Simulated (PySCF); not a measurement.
# Run report: B$_{2}$NH$_{5}$, geometry relaxation (part 1 of 2)

- system: B$_{2}$NH$_{5}$
- method: HF/6-31G**, RHF (PySCF 2.14.0)

The atoms were displaced at random from an optimised geometry.

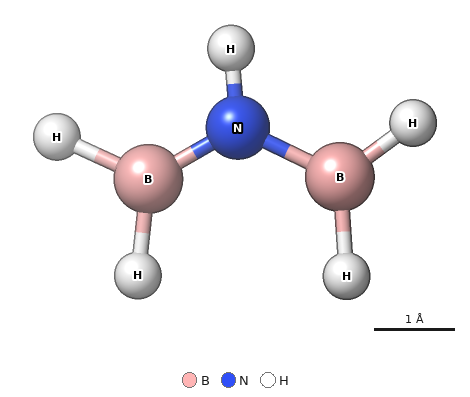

Figure 1. The input geometry (ball-and-stick view, seen on its broad side). Bond lengths as drawn: B–H 1.14 to 1.29 Å, B–N 1.30 to 1.43 Å and H–N 0.99 Å.

The input (calc.py):
```python
from pyscf import gto, scf
from pyscf.geomopt.geometric_solver import kernel as optimise

mol = gto.M(
    atom='''
B       -0.816173       0.643433      -0.716004
N        0.273003       0.390216       0.174481
B        0.661512      -0.790677       0.540310
H       -1.461367      -0.310100      -1.196601
H       -1.053147       1.729639      -0.977398
H        0.821707       1.137676       0.530883
H        1.554615      -1.038525       1.439694
H        0.124604      -1.843677       0.248100
''',
    verbose=3,
    cart=True,
    max_memory=1860,
    spin=0,
    basis='6-31g**',
)

calc0 = scf.RHF(mol)
calc0 = calc0.density_fit(auxbasis='cc-pvdz-jkfit')
converged, mol_eq = optimise(calc0, maxsteps=100)
print('converged:', converged)
print(mol_eq.tostring())

calc0.reset(mol_eq)
mol = mol_eq
calc0.kernel()
e_final = calc0.e_tot
print('E(%s) = %.9f' % ('HF', e_final))
```

Launch command:
```bash
OMP_NUM_THREADS=1 python calc.py
```

The program's output:
```
#|     Arguments passed to driver run_optimizer():      |#
customengine              <pyscf.geomopt.geometric_solver.PySCFEngine object>
maxiter                   100
----------------------------------------------------------
Custom engine selected.
Bonds will be generated from interatomic distances less than 1.20 times sum of covalent radii
24 internal coordinates being used (instead of 24 Cartesians)
Internal coordinate system (atoms numbered from 1):
Distance 1-2
Distance 1-4
Distance 1-5
Distance 2-3
Distance 2-6
Distance 3-7
Distance 3-8
Angle 2-1-5
Angle 4-1-5
Angle 1-2-6
Angle 3-2-6
Angle 2-3-8
Angle 7-3-8
Out-of-Plane 1-2-4-5
Out-of-Plane 2-1-3-6
Out-of-Plane 3-2-7-8
Dihedral 4-1-2-3
Dihedral 4-1-2-6
Dihedral 5-1-2-3
Dihedral 5-1-2-6
Dihedral 1-2-3-7
Dihedral 1-2-3-8
Dihedral 6-2-3-7
Dihedral 6-2-3-8
Translation-X 1-8
Translation-Y 1-8
Translation-Z 1-8
Rotation-A 1-8
Rotation-B 1-8
Rotation-C 1-8
<class 'geometric.internal.Distance'> : 7
<class 'geometric.internal.Angle'> : 6
<class 'geometric.internal.OutOfPlane'> : 3
<class 'geometric.internal.Dihedral'> : 8
<class 'geometric.internal.TranslationX'> : 1
<class 'geometric.internal.TranslationY'> : 1
<class 'geometric.internal.TranslationZ'> : 1
<class 'geometric.internal.RotationA'> : 1
<class 'geometric.internal.RotationB'> : 1
<class 'geometric.internal.RotationC'> : 1
> ===== Optimization Info: ====
> Job type: Energy minimization
> Maximum number of optimization cycles: 100
> Initial / maximum trust radius (Angstrom): 0.100 / 0.300
> Convergence Criteria:
> Will converge when all 5 criteria are reached:
>  |Delta-E| < 1.00e-06
>  RMS-Grad  < 3.00e-04
>  Max-Grad  < 4.50e-04
>  RMS-Disp  < 1.20e-03
>  Max-Disp  < 1.80e-03
> === End Optimization Info ===

Geometry optimization cycle 1
Cartesian coordinates (Angstrom)
 Atom        New coordinates             dX        dY        dZ
   B  -0.816173   0.643433  -0.716004    0.000000  0.000000  0.000000
   N   0.273003   0.390216   0.174481    0.000000  0.000000  0.000000
   B   0.661512  -0.790677   0.540310    0.000000  0.000000  0.000000
   H  -1.461367  -0.310100  -1.196601    0.000000  0.000000  0.000000
   H  -1.053147   1.729639  -0.977398    0.000000  0.000000  0.000000
   H   0.821707   1.137676   0.530883    0.000000  0.000000  0.000000
   H   1.554615  -1.038525   1.439694    0.000000  0.000000  0.000000
   H   0.124604  -1.843677   0.248100    0.000000  0.000000  0.000000

WARN: Mole.unit (angstrom) is changed to Bohr

converged SCF energy = -106.764398952198
--------------- DFRHF_Scanner gradients ---------------
         x                y                z
0 B     0.0035724933     0.0339764294     0.0038023964
1 N     0.0321924161    -0.0957862053     0.0402151216
2 B    -0.0501689157     0.1497552813    -0.0760152019
3 H    -0.0146705603    -0.0204588850    -0.0120734215
4 H     0.0084246224    -0.0243510852     0.0075158696
5 H     0.0044288442    -0.0104490371     0.0011732100
6 H     0.0165024643    -0.0181823038     0.0270072111
7 H    -0.0002813642    -0.0145041941     0.0083748146
----------------------------------------------
cycle 1: E = -106.764398952  dE = -106.764  norm(grad) = 0.216738
Step    0 : Gradient = 7.663e-02/1.753e-01 (rms/max) Energy = -106.7643989522
Hessian Eigenvalues: 2.30000e-02 2.30000e-02 2.57962e-02 ... 4.10653e-01 4.88711e-01 6.83512e-01

Geometry optimization cycle 2
Cartesian coordinates (Angstrom)
 Atom        New coordinates             dX        dY        dZ
   B  -0.826412   0.685325  -0.734171   -0.010239  0.041892 -0.018167
   N   0.237978   0.340364   0.154397   -0.035025 -0.049852 -0.020084
   B   0.673472  -0.905483   0.583075    0.011960 -0.114806  0.042765
   H  -1.450534  -0.223518  -1.190472    0.010833  0.086582  0.006129
   H  -1.054367   1.816130  -0.993158   -0.001220  0.086491 -0.015760
   H   0.771466   1.108062   0.504387   -0.050241 -0.029614 -0.026496
   H   1.561564  -0.936967   1.417615    0.006949  0.101558 -0.022079
   H   0.191587  -1.965929   0.301791    0.066983 -0.122252  0.053691
converged SCF energy = -106.785817971388
--------------- DFRHF_Scanner gradients ---------------
         x                y                z
0 B    -0.0047105983     0.0169481591    -0.0038194260
1 N     0.0085325649    -0.0268925077     0.0155136733
2 B    -0.0139925194     0.0276282751    -0.0287880799
3 H     0.0017164517    -0.0043726994     0.0010184142
4 H     0.0002854350    -0.0032127062     0.0002702289
5 H     0.0010280591    -0.0005909533    -0.0016337194
6 H     0.0043425480    -0.0011705194     0.0102414565
7 H     0.0027980590    -0.0083370481     0.0071974524
----------------------------------------------
cycle 2: E = -106.785817971  dE = -0.021419  norm(grad) = 0.0586556
Step    1 : Displace = 9.625e-02/1.494e-01 (rms/max) Trust = 1.000e-01 (=) Grad = 2.074e-02/4.228e-02 (rms/max) E (change) = -106.7858179714 (-2.142e-02) Quality = 0.946
Hessian Eigenvalues: 2.29928e-02 2.30012e-02 2.58025e-02 ... 4.10183e-01 4.88791e-01 6.18233e-01

Geometry optimization cycle 3
Cartesian coordinates (Angstrom)
 Atom        New coordinates             dX        dY        dZ
   B  -0.796415   0.599489  -0.716603    0.029997 -0.085836  0.017567
   N   0.273229   0.418060   0.199623    0.035251  0.077695  0.045226
   B   0.661657  -0.877869   0.656883   -0.011815  0.027614  0.073808
   H  -1.441309  -0.278689  -1.160070    0.009225 -0.055172  0.030401
   H  -1.050254   1.726235  -1.032636    0.004113 -0.089896 -0.039477
   H   0.774074   1.219467   0.526316    0.002608  0.111405  0.021929
   H   1.577138  -1.068475   1.363468    0.015575 -0.131508 -0.054147
   H   0.106632  -1.820232   0.206484   -0.084954  0.145697 -0.095306
converged SCF energy = -106.786690910496
--------------- DFRHF_Scanner gradients ---------------
         x                y                z
0 B    -0.0029392619    -0.0230373885    -0.0021365458
1 N     0.0016116999     0.0185079672    -0.0030787369
2 B    -0.0003783755    -0.0037500095     0.0142496585
3 H    -0.0009913501     0.0078592832    -0.0012403657
4 H     0.0008406968     0.0017213441     0.0014788464
5 H     0.0029653652     0.0018875103     0.0013351025
6 H    -0.0064190332    -0.0048477526    -0.0095610724
7 H     0.0053102588     0.0016590456    -0.0010468865
----------------------------------------------
cycle 3: E = -106.78669091  dE = -0.000872939  norm(grad) = 0.0372593
Step    2 : Displace = 1.166e-01/1.940e-01 (rms/max) Trust = 1.414e-01 (+) Grad = 1.317e-02/2.332e-02 (rms/max) E (change) = -106.7866909105 (-8.729e-04) Quality = 0.159
Hessian Eigenvalues: 2.28147e-02 2.30041e-02 2.57242e-02 ... 4.07232e-01 4.89978e-01 6.09664e-01

Geometry optimization cycle 4
Cartesian coordinates (Angstrom)
 Atom        New coordinates             dX        dY        dZ
   B  -0.806695   0.646607  -0.725969   -0.010280  0.047118 -0.009366
   N   0.251983   0.373741   0.176868   -0.021246 -0.044319 -0.022755
   B   0.673563  -0.899964   0.635390    0.011906 -0.022094 -0.021493
   H  -1.434123  -0.261061  -1.166508    0.007186  0.017628 -0.006438
   H  -1.051696   1.774970  -1.025589   -0.001442  0.048735  0.007047
   H   0.755571   1.161657   0.523938   -0.018503 -0.057810 -0.002379
   H   1.595386  -1.003214   1.383541    0.018248  0.065261  0.020073
   H   0.120765  -1.874752   0.241795    0.014133 -0.054520  0.035311
converged SCF energy = -106.789254154168
--------------- DFRHF_Scanner gradients ---------------
         x                y                z
0 B     0.0003187770     0.0011396923    -0.0002696178
1 N    -0.0011363920    -0.0011488441    -0.0016381356
2 B    -0.0010436945     0.0027360618     0.0028798011
3 H     0.0004961679    -0.0004685171     0.0005202026
4 H    -0.0003096141     0.0008327242    -0.0001450392
5 H    -0.0003986557    -0.0006839877    -0.0004226088
6 H     0.0005746338    -0.0023263011    -0.0007650606
7 H     0.0014987778    -0.0000808283    -0.0001595416
----------------------------------------------
cycle 4: E = -106.789254154  dE = -0.00256324  norm(grad) = 0.00588167
Step    3 : Displace = 5.286e-02/7.059e-02 (rms/max) Trust = 5.831e-02 (-) Grad = 2.079e-03/4.107e-03 (rms/max) E (change) = -106.7892541542 (-2.563e-03) Quality = 1.017
Hessian Eigenvalues: 2.28160e-02 2.30007e-02 2.57224e-02 ... 4.07428e-01 4.93814e-01 6.10185e-01

Geometry optimization cycle 5
Cartesian coordinates (Angstrom)
 Atom        New coordinates             dX        dY        dZ
   B  -0.803369   0.639618  -0.720100    0.003326 -0.006989  0.005869
   N   0.261658   0.372996   0.177206    0.009675 -0.000745  0.000338
   B   0.674326  -0.910189   0.612972    0.000763 -0.010226 -0.022418
   H  -1.436785  -0.258720  -1.173951   -0.002662  0.002340 -0.007442
   H  -1.047913   1.768156  -1.011531    0.003784 -0.006814  0.014058
   H   0.765487   1.158251   0.532163    0.009916 -0.003406  0.008225
   H   1.583039  -0.963469   1.383634   -0.012347  0.039744  0.000093
   H   0.108311  -1.888656   0.243073   -0.012454 -0.013905  0.001278
converged SCF energy = -106.789145513922
--------------- DFRHF_Scanner gradients ---------------
         x                y                z
0 B    -0.0001132559    -0.0019682084     0.0005225246
1 N     0.0033480909     0.0019655372     0.0035161020
2 B    -0.0022851675    -0.0022004369    -0.0055661140
3 H    -0.0007148899     0.0000601131    -0.0007038597
4 H     0.0005777911    -0.0003432652     0.0002813252
5 H     0.0001972714     0.0007599619     0.0002119117
6 H    -0.0003864558     0.0031106797     0.0007689696
7 H    -0.0006233843    -0.0013843815     0.0009691406
----------------------------------------------
cycle 5: E = -106.789145514  dE = 0.00010864  norm(grad) = 0.0094077
Step    4 : Displace = 2.055e-02/4.186e-02 (rms/max) Trust = 8.246e-02 (+) Grad = 3.326e-03/6.407e-03 (rms/max) E (change) = -106.7891455139 (+1.086e-04) Quality = -0.468
Hessian Eigenvalues: 2.28155e-02 2.30006e-02 2.57092e-02 ... 4.22329e-01 5.00893e-01 6.14606e-01

Geometry optimization cycle 6
Cartesian coordinates (Angstrom)
 Atom        New coordinates             dX        dY        dZ
   B  -0.805376   0.641867  -0.722249   -0.002007  0.002249 -0.002148
   N   0.258972   0.373116   0.175504   -0.002686  0.000120 -0.001702
   B   0.679861  -0.905930   0.619335    0.005535  0.004259  0.006363
   H  -1.435503  -0.259671  -1.172281    0.001282 -0.000950  0.001670
   H  -1.051964   1.769837  -1.016122   -0.004052  0.001681 -0.004592
   H   0.761104   1.160074   0.528322   -0.004383  0.001823 -0.003841
   H   1.587892  -0.982923   1.387927    0.004853 -0.019454  0.004293
   H   0.109768  -1.878385   0.243031    0.001457  0.010271 -0.000042
converged SCF energy = -106.789331071811
--------------- DFRHF_Scanner gradients ---------------
         x                y                z
0 B    -0.0002444403    -0.0005593900     0.0002235614
1 N     0.0005598800     0.0007692459     0.0011451510
2 B     0.0004366438    -0.0005608191    -0.0027749414
3 H    -0.0001806946     0.0000484415    -0.0002434139
4 H     0.0002255128    -0.0000531843     0.0000034762
5 H    -0.0000163314     0.0000621438     0.0000825838
6 H    -0.0003471340     0.0006110533     0.0007586476
7 H    -0.0004334362    -0.0003174912     0.0008049354
----------------------------------------------
cycle 6: E = -106.789331072  dE = -0.000185558  norm(grad) = 0.00360688
Step    5 : Displace = 9.512e-03/2.058e-02 (rms/max) Trust = 1.028e-02 (-) Grad = 1.275e-03/2.865e-03 (rms/max) E (change) = -106.7893310718 (-1.856e-04) Quality = 0.942
Hessian Eigenvalues: 2.28153e-02 2.30002e-02 2.57090e-02 ... 4.45189e-01 5.04494e-01 6.15835e-01

Geometry optimization cycle 7
Cartesian coordinates (Angstrom)
 Atom        New coordinates             dX        dY        dZ
   B  -0.804227   0.643319  -0.723360    0.001148  0.001452 -0.001111
   N   0.256572   0.373724   0.177929   -0.002400  0.000608  0.002425
   B   0.673038  -0.904414   0.629217   -0.006823  0.001516  0.009883
   H  -1.433452  -0.262233  -1.166397    0.002051 -0.002563  0.005884
   H  -1.051385   1.770072  -1.021928    0.000580  0.000235 -0.005805
   H   0.760539   1.160728   0.528018   -0.000565  0.000654 -0.000304
   H   1.591664  -0.987693   1.383549    0.003772 -0.004770 -0.004377
   H   0.112004  -1.875517   0.236436    0.002236  0.002868 -0.006595
converged SCF energy = -106.789351693224
--------------- DFRHF_Scanner gradients ---------------
         x                y                z
0 B     0.0002451793     0.0003394100    -0.0001466020
1 N     0.0003103386    -0.0000916992    -0.0001495433
2 B    -0.0012434527    -0.0000467289     0.0010104038
3 H     0.0000874139    -0.0002285871     0.0001732804
4 H    -0.0000878503     0.0000741949     0.0000402127
5 H    -0.0000511289    -0.0000057163    -0.0000916333
6 H     0.0003744114     0.0001304570    -0.0004360582
7 H     0.0003650886    -0.0001713305    -0.0004000602
----------------------------------------------
cycle 7: E = -106.789351693  dE = -2.06214e-05  norm(grad) = 0.00191807
Step    6 : Displace = 6.671e-03/1.194e-02 (rms/max) Trust = 1.453e-02 (+) Grad = 6.781e-04/1.603e-03 (rms/max) E (change) = -106.7893516932 (-2.062e-05) Quality = 0.457
Hessian Eigenvalues: 2.28011e-02 2.30040e-02 2.57087e-02 ... 4.17875e-01 5.00705e-01 6.15633e-01

Geometry optimization cycle 8
Cartesian coordinates (Angstrom)
 Atom        New coordinates             dX        dY        dZ
   B  -0.805310   0.642353  -0.723302   -0.001083 -0.000966  0.000058
   N   0.257093   0.372793   0.176381    0.000520 -0.000931 -0.001548
   B   0.677549  -0.904416   0.626878    0.004511 -0.000002 -0.002340
   H  -1.436125  -0.259853  -1.170323   -0.002673  0.002381 -0.003926
   H  -1.051557   1.769901  -1.019363   -0.000172 -0.000171  0.002564
   H   0.759806   1.160484   0.526939   -0.000734 -0.000245 -0.001079
   H   1.591259  -0.988408   1.386905   -0.000405 -0.000715  0.003355
   H   0.112040  -1.874868   0.239352    0.000035  0.000649  0.002916
converged SCF energy = -106.789362414749
--------------- DFRHF_Scanner gradients ---------------
         x                y                z
0 B    -0.0000100854    -0.0000600247    -0.0000113459
1 N    -0.0001328275     0.0000420772    -0.0000907121
2 B     0.0001411436     0.0000271353     0.0001257189
3 H    -0.0000452480     0.0000719975    -0.0000419786
4 H     0.0000139728    -0.0000056976     0.0000041645
5 H     0.0000193429    -0.0000336395     0.0000186646
6 H    -0.0000016194    -0.0000686577    -0.0000120067
7 H     0.0000153210     0.0000268095     0.0000074954
```

The PySCF run behind this (8 atoms in its input) took 16 s on one thread of Intel Xeon at 2.5 GHz (Skylake/Cascade Lake). The host was shared with other jobs.
